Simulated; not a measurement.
# Geometry relaxation of CH6AlFS (part 2 of 3)

The same run, continued: CH6AlFS; RKS PBE0-D4/def2-TZVP. The geometry is a transition state displaced along its imaginary mode. The reaction was set up to form Al1–H6 and S2–H5 and to break Al1–S2 and H5–H6 (atoms counted from 1 in the order of the input); sticks are drawn by distance alone.

Geometry of the input (Å):
```
Al 0.0352  -0.1921  0.6031
S  1.7782  1.0692  -0.6841
C  -1.5538  -0.3775  -0.5096
F  0.0384  0.6414  2.0638
H  1.8629  -0.0698  -0.2832
H  1.1634  -1.2815  0.5123
H  2.2976  1.5710  0.4561
H  -2.1313  0.5339  -0.6434
H  -1.2960  -0.7774  -1.4943
H  -2.1947  -1.1173  -0.0207
```

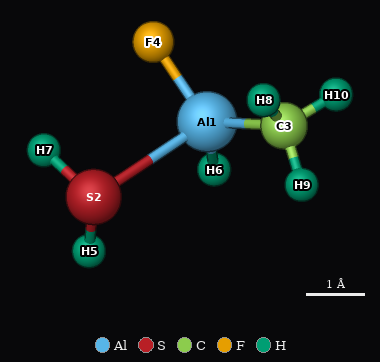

The geometry at step 16 of the log (ball-and-stick view, seen at a tilt; atoms are numbered from 1 in the order of the input).

Trajectory as extended XYZ, continued
```
10
Properties=species:S:1:pos:R:3:forces:R:3 step=4 energy=-21277.87802
Al    0.0341   -0.2829    0.6488   -0.4551  -0.0740   0.1753
S     1.6737    1.2154   -0.6952    0.1393  -0.5485   0.2499
C    -1.5564   -0.3867   -0.4861    0.1027   0.0177   0.0603
F    -0.0031    0.6647    2.0287    0.0546   0.0569  -0.1238
H     2.3006    0.0073   -0.6145    0.0088   0.4302  -0.1712
H     0.9908   -1.5466    0.7892    0.1445   0.0279  -0.0756
H     2.2029    1.6051    0.4817   -0.0227   0.0258  -0.0613
H    -2.0585    0.5754   -0.6132   -0.0046   0.0202  -0.0132
H    -1.2958   -0.7673   -1.4788   -0.0339   0.0022  -0.0309
H    -2.2883   -1.0844   -0.0606    0.0664   0.0417  -0.0094
10
Properties=species:S:1:pos:R:3:forces:R:3 step=5 energy=-21277.93390
Al   -0.0139   -0.3260    0.6821    0.1039  -0.0103   0.0602
S     1.6328    1.1645   -0.6525    0.4849  -0.5660   0.1106
C    -1.5777   -0.3898   -0.4841    0.0310  -0.0226   0.0916
F     0.0029    0.7036    2.0065   -0.0594  -0.0628  -0.0855
H     2.4643    0.0753   -0.6933   -0.3379   0.5664  -0.0744
H     0.9885   -1.5715    0.8106   -0.1042   0.0827   0.0027
H     2.1996    1.6064    0.4894   -0.0954  -0.0181  -0.0821
H    -2.0607    0.5828   -0.6090   -0.0039   0.0009   0.0067
H    -1.3121   -0.7662   -1.4775   -0.0080  -0.0004   0.0087
H    -2.3237   -1.0791   -0.0721   -0.0109   0.0302  -0.0385
10
Properties=species:S:1:pos:R:3:forces:R:3 step=6 energy=-21277.94539
Al   -0.0181   -0.3290    0.6901    0.0024  -0.1860   0.0578
S     1.6511    1.1305   -0.6646    0.4195  -0.3855   0.0855
C    -1.5855   -0.3919   -0.4734    0.0335   0.0281   0.0449
F    -0.0380    0.7042    2.0116    0.0334   0.0065  -0.1478
H     2.6077    0.1589   -0.7952   -0.4627   0.4511   0.0894
H     0.9529   -1.5888    0.8581   -0.0465   0.0710  -0.0044
H     2.1521    1.5673    0.5090    0.0012  -0.0193  -0.1039
H    -2.0562    0.5876   -0.5968   -0.0105  -0.0115  -0.0101
H    -1.3206   -0.7665   -1.4676   -0.0103   0.0035  -0.0063
H    -2.3454   -1.0723   -0.0712    0.0400   0.0420  -0.0052
10
Properties=species:S:1:pos:R:3:forces:R:3 step=7 energy=-21277.95873
Al   -0.0150   -0.3653    0.6859    0.0190   0.0237   0.0194
S     1.6384    1.1382   -0.6441    0.2077  -0.2110   0.0258
C    -1.5863   -0.3975   -0.4737    0.0036  -0.0062   0.0525
F     0.0093    0.7216    1.9643   -0.0266  -0.0508  -0.0416
H     2.5961    0.1890   -0.7826   -0.1983   0.2281   0.0385
H     0.9408   -1.6301    0.8682   -0.0345   0.0425  -0.0067
H     2.1468    1.5894    0.5192   -0.0217  -0.0418  -0.0686
H    -2.0311    0.5939   -0.6045    0.0151  -0.0243   0.0026
H    -1.3332   -0.7862   -1.4656   -0.0133   0.0000  -0.0047
H    -2.3659   -1.0530   -0.0670    0.0491   0.0398  -0.0172
10
Properties=species:S:1:pos:R:3:forces:R:3 step=8 energy=-21277.96142
Al   -0.0132   -0.3658    0.6846   -0.0063   0.0390   0.0222
S     1.6387    1.1355   -0.6458    0.0171  -0.0382   0.0270
C    -1.5832   -0.3967   -0.4734    0.0015  -0.0055   0.0235
F     0.0022    0.7162    1.9667   -0.0118  -0.0374  -0.0396
H     2.5943    0.1988   -0.7828   -0.0189   0.0322   0.0007
H     0.9400   -1.6278    0.8661   -0.0013   0.0053  -0.0004
H     2.1443    1.5826    0.5181   -0.0076  -0.0079  -0.0237
H    -2.0237    0.5955   -0.6093    0.0102  -0.0149   0.0016
H    -1.3352   -0.7931   -1.4637   -0.0120   0.0018  -0.0009
H    -2.3643   -1.0454   -0.0605    0.0291   0.0256  -0.0104
10
Properties=species:S:1:pos:R:3:forces:R:3 step=9 energy=-21277.96164
Al   -0.0129   -0.3667    0.6849   -0.0047  -0.0616  -0.0757
S     1.6368    1.1353   -0.6424    0.0069  -0.0192   0.0066
C    -1.5826   -0.3967   -0.4731    0.0301   0.0092   0.0045
F    -0.0014    0.7066    1.9668   -0.0097   0.0567   0.0679
H     2.5974    0.2055   -0.7844   -0.0121   0.0177   0.0018
H     0.9409   -1.6287    0.8624   -0.0007   0.0023   0.0001
H     2.1452    1.5861    0.5181   -0.0027  -0.0042  -0.0095
H    -2.0153    0.5968   -0.6192    0.0028   0.0067   0.0014
H    -1.3401   -0.8051   -1.4596   -0.0047  -0.0024  -0.0069
H    -2.3681   -1.0332   -0.0534   -0.0052  -0.0052   0.0098
10
Properties=species:S:1:pos:R:3:forces:R:3 step=10 energy=-21277.96208
Al   -0.0117   -0.3763    0.6850    0.0234   0.0077   0.0087
S     1.6286    1.1295   -0.6441    0.0020   0.0008   0.0014
C    -1.5779   -0.3955   -0.4738   -0.0105  -0.0046  -0.0076
F    -0.0073    0.6983    1.9708   -0.0035  -0.0024  -0.0017
H     2.6012    0.2130   -0.7837   -0.0010  -0.0013  -0.0021
H     0.9461   -1.6349    0.8653   -0.0080  -0.0003  -0.0020
H     2.1352    1.5932    0.5116   -0.0027   0.0019   0.0012
H    -1.9977    0.6032   -0.6235    0.0055   0.0027   0.0021
H    -1.3450   -0.8122   -1.4591    0.0004  -0.0019  -0.0032
H    -2.3715   -1.0183   -0.0482   -0.0057  -0.0027   0.0034
10
Properties=species:S:1:pos:R:3:forces:R:3 step=11 energy=-21277.96213
Al   -0.0100   -0.3777    0.6842    0.0092   0.0015   0.0089
S     1.6278    1.1305   -0.6443   -0.0042   0.0015   0.0010
C    -1.5768   -0.3959   -0.4740   -0.0111  -0.0031  -0.0093
F    -0.0075    0.6954    1.9711    0.0004   0.0001  -0.0015
H     2.6018    0.2158   -0.7833    0.0045  -0.0040  -0.0015
H     0.9441   -1.6387    0.8650   -0.0002   0.0017  -0.0030
H     2.1329    1.5962    0.5112   -0.0004   0.0015   0.0025
H    -1.9919    0.6045   -0.6262    0.0028   0.0014   0.0001
H    -1.3473   -0.8169   -1.4583    0.0005  -0.0002   0.0007
H    -2.3730   -1.0133   -0.0452   -0.0015  -0.0003   0.0021
10
Properties=species:S:1:pos:R:3:forces:R:3 step=12 energy=-21277.96215
Al   -0.0090   -0.3795    0.6835    0.0025  -0.0050  -0.0015
S     1.6271    1.1302   -0.6437   -0.0011   0.0031  -0.0005
C    -1.5769   -0.3964   -0.4741   -0.0092  -0.0018  -0.0043
F    -0.0059    0.6939    1.9700    0.0004   0.0019   0.0024
H     2.6059    0.2204   -0.7832    0.0010  -0.0028   0.0013
H     0.9439   -1.6413    0.8631    0.0017   0.0011  -0.0008
H     2.1282    1.5972    0.5130    0.0008   0.0008   0.0005
H    -1.9863    0.6058   -0.6303    0.0006  -0.0012  -0.0009
H    -1.3507   -0.8231   -1.4568    0.0012   0.0009   0.0042
H    -2.3763   -1.0072   -0.0413    0.0022   0.0028  -0.0004
10
Properties=species:S:1:pos:R:3:forces:R:3 step=13 energy=-21277.96217
Al   -0.0076   -0.3820    0.6810   -0.0029   0.0024  -0.0006
S     1.6270    1.1315   -0.6424   -0.0020   0.0029  -0.0060
C    -1.5776   -0.3971   -0.4744   -0.0062  -0.0012  -0.0031
F    -0.0036    0.6910    1.9679   -0.0015  -0.0001   0.0063
H     2.6070    0.2226   -0.7785    0.0054  -0.0034  -0.0003
H     0.9457   -1.6435    0.8589    0.0029  -0.0010  -0.0012
H     2.1257    1.6014    0.5142   -0.0008  -0.0011   0.0021
H    -1.9805    0.6071   -0.6357    0.0004  -0.0044  -0.0007
H    -1.3560   -0.8312   -1.4549    0.0001   0.0017   0.0059
H    -2.3802   -0.9998   -0.0361    0.0047   0.0041  -0.0023
10
Properties=species:S:1:pos:R:3:forces:R:3 step=14 energy=-21277.96219
Al   -0.0067   -0.3818    0.6792   -0.0092  -0.0016   0.0015
S     1.6285    1.1319   -0.6434   -0.0021   0.0028  -0.0029
C    -1.5783   -0.3970   -0.4743   -0.0010   0.0015  -0.0014
F    -0.0040    0.6880    1.9690    0.0017   0.0004   0.0005
H     2.6095    0.2235   -0.7758    0.0024  -0.0021   0.0009
H     0.9483   -1.6424    0.8548    0.0025  -0.0018  -0.0014
H     2.1221    1.6014    0.5156    0.0008   0.0007   0.0008
H    -1.9779    0.6078   -0.6399    0.0002  -0.0059  -0.0006
H    -1.3591   -0.8365   -1.4529   -0.0006   0.0018   0.0048
H    -2.3824   -0.9948   -0.0321    0.0054   0.0041  -0.0022
10
Properties=species:S:1:pos:R:3:forces:R:3 step=15 energy=-21277.96220
Al   -0.0068   -0.3821    0.6792   -0.0053   0.0003   0.0004
S     1.6286    1.1318   -0.6440   -0.0005   0.0009  -0.0012
C    -1.5784   -0.3968   -0.4743    0.0000   0.0012   0.0003
F    -0.0034    0.6871    1.9696    0.0011  -0.0006  -0.0005
H     2.6097    0.2230   -0.7741    0.0008  -0.0003   0.0008
H     0.9492   -1.6423    0.8533    0.0004  -0.0014  -0.0008
H     2.1207    1.6022    0.5153    0.0005   0.0008  -0.0001
H    -1.9774    0.6081   -0.6412    0.0005  -0.0044  -0.0001
H    -1.3593   -0.8376   -1.4522   -0.0003   0.0010   0.0029
H    -2.3829   -0.9935   -0.0314    0.0028   0.0025  -0.0016
10
Properties=species:S:1:pos:R:3:forces:R:3 step=16 energy=-21277.96221
Al   -0.0068   -0.3836    0.6787    0.0009   0.0022   0.0005
S     1.6289    1.1312   -0.6452    0.0024  -0.0015   0.0007
C    -1.5788   -0.3964   -0.4741    0.0010   0.0014   0.0019
F    -0.0018    0.6838    1.9706    0.0003  -0.0018  -0.0022
H     2.6120    0.2236   -0.7693   -0.0019   0.0020   0.0008
H     0.9501   -1.6437    0.8495   -0.0021  -0.0005  -0.0003
H     2.1173    1.6065    0.5137   -0.0010   0.0001  -0.0013
H    -1.9748    0.6089   -0.6446    0.0005  -0.0023   0.0003
H    -1.3612   -0.8414   -1.4504   -0.0001   0.0001   0.0006
H    -2.3849   -0.9889   -0.0289    0.0001   0.0004  -0.0010
10
Properties=species:S:1:pos:R:3:forces:R:3 step=17 energy=-21277.96222
Al   -0.0060   -0.3855    0.6776    0.0036   0.0020  -0.0001
S     1.6293    1.1304   -0.6473    0.0056  -0.0058   0.0039
C    -1.5790   -0.3959   -0.4738    0.0007   0.0014   0.0028
F     0.0014    0.6799    1.9711   -0.0001  -0.0019  -0.0025
H     2.6154    0.2246   -0.7624   -0.0043   0.0053   0.0007
H     0.9500   -1.6468    0.8452   -0.0025   0.0013  -0.0002
H     2.1110    1.6123    0.5118   -0.0021  -0.0006  -0.0034
H    -1.9712    0.6102   -0.6482    0.0003  -0.0008   0.0003
H    -1.3637   -0.8459   -1.4483   -0.0001  -0.0001  -0.0007
H    -2.3871   -0.9833   -0.0255   -0.0011  -0.0008  -0.0008
10
Properties=species:S:1:pos:R:3:forces:R:3 step=18 energy=-21277.96224
Al   -0.0046   -0.3897    0.6750    0.0093   0.0002  -0.0011
S     1.6302    1.1267   -0.6515    0.0174  -0.0100   0.0106
C    -1.5798   -0.3949   -0.4730   -0.0028   0.0003   0.0029
F     0.0082    0.6727    1.9709   -0.0014  -0.0014  -0.0018
H     2.6251    0.2276   -0.7479   -0.0129   0.0122   0.0017
H     0.9494   -1.6535    0.8370   -0.0033   0.0029   0.0005
H     2.0973    1.6246    0.5073   -0.0061  -0.0042  -0.0112
H    -1.9647    0.6128   -0.6541    0.0005  -0.0008   0.0004
H    -1.3695   -0.8537   -1.4446   -0.0010   0.0011   0.0001
H    -2.3918   -0.9727   -0.0190    0.0003  -0.0002  -0.0021
10
Properties=species:S:1:pos:R:3:forces:R:3 step=19 energy=-21277.96227
Al   -0.0032   -0.3922    0.6729    0.0083  -0.0022  -0.0010
S     1.6315    1.1232   -0.6554    0.0264  -0.0129   0.0173
C    -1.5803   -0.3940   -0.4724   -0.0049  -0.0005   0.0017
F     0.0133    0.6687    1.9700   -0.0012   0.0000  -0.0008
H     2.6320    0.2284   -0.7364   -0.0188   0.0179   0.0024
H     0.9486   -1.6579    0.8322   -0.0022   0.0035   0.0001
H     2.0867    1.6331    0.5033   -0.0086  -0.0073  -0.0184
H    -1.9620    0.6146   -0.6553    0.0007  -0.0009   0.0004
H    -1.3729   -0.8559   -1.4431   -0.0015   0.0021   0.0008
H    -2.3937   -0.9678   -0.0158    0.0019   0.0005  -0.0026
10
Properties=species:S:1:pos:R:3:forces:R:3 step=20 energy=-21277.96227
Al    0.0003   -0.4002    0.6668    0.0118  -0.0026  -0.0025
S     1.6360    1.1086   -0.6670    0.0803  -0.0180   0.0529
C    -1.5827   -0.3914   -0.4701   -0.0096  -0.0046  -0.0011
F     0.0287    0.6588    1.9653   -0.0037   0.0009   0.0042
H     2.6555    0.2298   -0.6992   -0.0561   0.0483   0.0049
H     0.9474   -1.6702    0.8185   -0.0037   0.0004   0.0012
H     2.0545    1.6598    0.4889   -0.0245  -0.0300  -0.0611
H    -1.9573    0.6197   -0.6541    0.0017  -0.0024   0.0010
H    -1.3836   -0.8576   -1.4407   -0.0023   0.0047   0.0045
H    -2.3989   -0.9574   -0.0083    0.0062   0.0032  -0.0039
10
Properties=species:S:1:pos:R:3:forces:R:3 step=21 energy=-21277.96235
Al    0.0041   -0.3987    0.6635   -0.0163  -0.0194   0.0089
S     1.6408    1.1055   -0.6759    0.0535  -0.0245   0.0549
C    -1.5821   -0.3899   -0.4693   -0.0014   0.0043  -0.0049
F     0.0300    0.6552    1.9664    0.0090   0.0074  -0.0091
H     2.6599    0.2265   -0.6859   -0.0414   0.0397   0.0026
H     0.9449   -1.6730    0.8177    0.0070   0.0066  -0.0054
H     2.0419    1.6645    0.4818   -0.0129  -0.0168  -0.0473
H    -1.9596    0.6210   -0.6484   -0.0001  -0.0015  -0.0006
H    -1.3845   -0.8517   -1.4422   -0.0020   0.0031   0.0004
H    -2.3955   -0.9595   -0.0075    0.0047   0.0010   0.0005
10
Properties=species:S:1:pos:R:3:forces:R:3 step=22 energy=-21277.96283
Al    0.0045   -0.4066    0.6628   -0.0064   0.0061  -0.0035
S     1.6436    1.0908   -0.6821    0.0016  -0.0053  -0.0028
C    -1.5835   -0.3880   -0.4679    0.0001   0.0022   0.0028
F     0.0415    0.6527    1.9612    0.0006  -0.0014  -0.0013
H     2.6738    0.2284   -0.6591    0.0000   0.0015   0.0023
H     0.9434   -1.6818    0.8132    0.0041  -0.0051  -0.0002
H     2.0219    1.6824    0.4645   -0.0015   0.0030   0.0014
H    -1.9599    0.6247   -0.6390    0.0009  -0.0009   0.0018
H    -1.3884   -0.8426   -1.4445    0.0010  -0.0002  -0.0009
H    -2.3968   -0.9600   -0.0090   -0.0004  -0.0001   0.0005
10
Properties=species:S:1:pos:R:3:forces:R:3 step=23 energy=-21277.96310
Al    0.0107   -0.4269    0.6537    0.0012   0.0419  -0.0103
S     1.6585    1.0466   -0.7108    0.1341  -0.0101   0.1112
C    -1.5879   -0.3809   -0.4626    0.0113   0.0093   0.0021
F     0.0761    0.6370    1.9483   -0.0079  -0.0172  -0.0003
H     2.7229    0.2315   -0.5645   -0.1043   0.0836  -0.0049
H     0.9366   -1.7115    0.7946    0.0000  -0.0170   0.0023
H     1.9480    1.7425    0.4094   -0.0337  -0.0770  -0.1139
H    -1.9608    0.6369   -0.6118    0.0043  -0.0094   0.0058
H    -1.4046   -0.8180   -1.4496    0.0035  -0.0018   0.0051
H    -2.3995   -0.9572   -0.0067   -0.0086  -0.0022   0.0030
10
Properties=species:S:1:pos:R:3:forces:R:3 step=24 energy=-21277.96378
Al    0.0118   -0.4236    0.6529   -0.0029   0.0176  -0.0037
S     1.6592    1.0492   -0.7113    0.0514  -0.0054   0.0450
C    -1.5869   -0.3806   -0.4628    0.0073   0.0065   0.0013
F     0.0733    0.6365    1.9506   -0.0013  -0.0091  -0.0051
H     2.7185    0.2320   -0.5678   -0.0400   0.0322   0.0007
H     0.9379   -1.7086    0.7946    0.0000  -0.0099  -0.0002
H     1.9477    1.7345    0.4117   -0.0139  -0.0254  -0.0462
H    -1.9600    0.6367   -0.6141    0.0015  -0.0052   0.0029
H    -1.4033   -0.8200   -1.4486    0.0023  -0.0010   0.0031
H    -2.3983   -0.9560   -0.0053   -0.0044  -0.0004   0.0022
10
Properties=species:S:1:pos:R:3:forces:R:3 step=25 energy=-21277.96456
Al    0.0175   -0.4311    0.6462   -0.0044   0.0071   0.0067
S     1.6689    1.0280   -0.7274    0.0549  -0.0110   0.0589
C    -1.5871   -0.3759   -0.4601    0.0058   0.0053  -0.0024
F     0.0895    0.6245    1.9472    0.0028  -0.0065  -0.0102
H     2.7347    0.2343   -0.5138   -0.0449   0.0401  -0.0043
H     0.9360   -1.7226    0.7835   -0.0022  -0.0044  -0.0050
H     1.9063    1.7600    0.3784   -0.0114  -0.0274  -0.0508
H    -1.9576    0.6436   -0.6019    0.0001  -0.0048   0.0006
H    -1.4102   -0.8089   -1.4500    0.0005   0.0003   0.0048
H    -2.3979   -0.9519   -0.0021   -0.0011   0.0014   0.0016
10
Properties=species:S:1:pos:R:3:forces:R:3 step=26 energy=-21277.95870 accepted=F
Al    0.0303   -0.4568    0.6296    0.0173  -0.0099   0.0323
S     1.6937    0.9667   -0.7650    0.3982   0.0229   0.4866
C    -1.5886   -0.3636   -0.4527    0.0019   0.0068  -0.0162
F     0.1357    0.5878    1.9380    0.0033  -0.0075  -0.0218
H     2.7855    0.2544   -0.3684   -0.3804   0.2657  -0.1261
H     0.9276   -1.7665    0.7524   -0.0166   0.0105  -0.0143
H     1.7951    1.8330    0.2827   -0.0278  -0.2898  -0.3513
H    -1.9454    0.6637   -0.5747   -0.0001  -0.0117  -0.0046
H    -1.4315   -0.7857   -1.4509   -0.0058   0.0075   0.0158
H    -2.4024   -0.9330    0.0090    0.0099   0.0056  -0.0004
10
Properties=species:S:1:pos:R:3:forces:R:3 step=27 energy=-21277.96484
Al    0.0157   -0.4395    0.6452    0.0392  -0.0329  -0.0684
S     1.6831    0.9935   -0.7336   -0.0035   0.0257  -0.0233
C    -1.5901   -0.3691   -0.4559   -0.0103  -0.0697   0.0817
F     0.1052    0.6135    1.9437    0.0060   0.0128   0.0510
H     2.7670    0.2527   -0.4509   -0.0003  -0.0176   0.0114
H     0.9258   -1.7404    0.7481   -0.0118  -0.0064   0.0336
H     1.8681    1.7905    0.3333   -0.0087   0.0129   0.0014
H    -1.9607    0.6479   -0.5944   -0.0157   0.0772  -0.0319
H    -1.4129   -0.8064   -1.4425   -0.0132  -0.0025  -0.0359
H    -2.4011   -0.9427    0.0071    0.0183   0.0007  -0.0197
```

Run time: a run of the PBE0-D4/def2-TZVP calculation behind this (10 atoms in its input) took 97 s of wall time on 4 threads of Arm Neoverse V2. The command was `dft run in.yaml --threads 4 --pin off --events-out ev --progress --plain --max-ram 9574MiB`. The host was shared with other jobs. The program was a development build.
